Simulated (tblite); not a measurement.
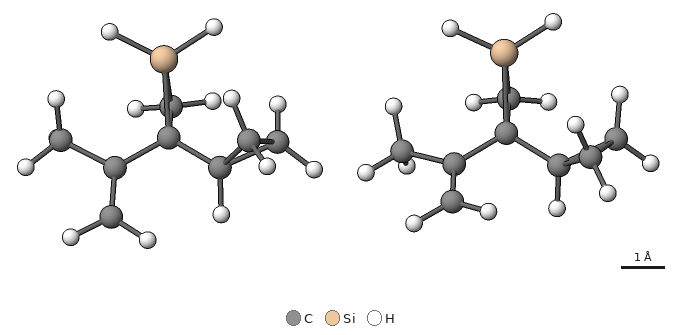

Two geometries of C$_{8}$H$_{14}$Si, drawn at one scale. One is the start of a relaxation, the other its converged end. A ball-and-stick model, seen at a tilt.

These are results of GFN2-xTB geometry optimisation, gas phase in tblite 0.8.0, not measurements. 

Which of the two is the end point?

Answer. The right one is the relaxed one. Over 148 geometry steps the energy falls by 64.9 kJ/mol. An H atom moves most after the best rigid fit: 0.97 Å. Largest moves by element: H 0.97 Å, C 0.59 Å, Si 0.16 Å. Among the contacts that change: C–Si 1.873 → 1.917 Å, C–H 1.129 → 1.087 Å, C–C 1.518 → 1.542 Å, C–C 1.522 → 1.497 Å. Among the angles between lasting bonds that change: Si–C–H 111.6° → 119.0°, C–C–C 115.2° → 122.0°, H–C–H 113.8° → 108.1°. Among other motions, torsion angles change about C–C by about 25°.

The GFN2-xTB geometry optimisation behind this (23 atoms in its input) took 2.5 s of wall time on one thread of Arm Neoverse N1, with a peak memory of 0.18 GiB. The host was shared, so the time is rough.
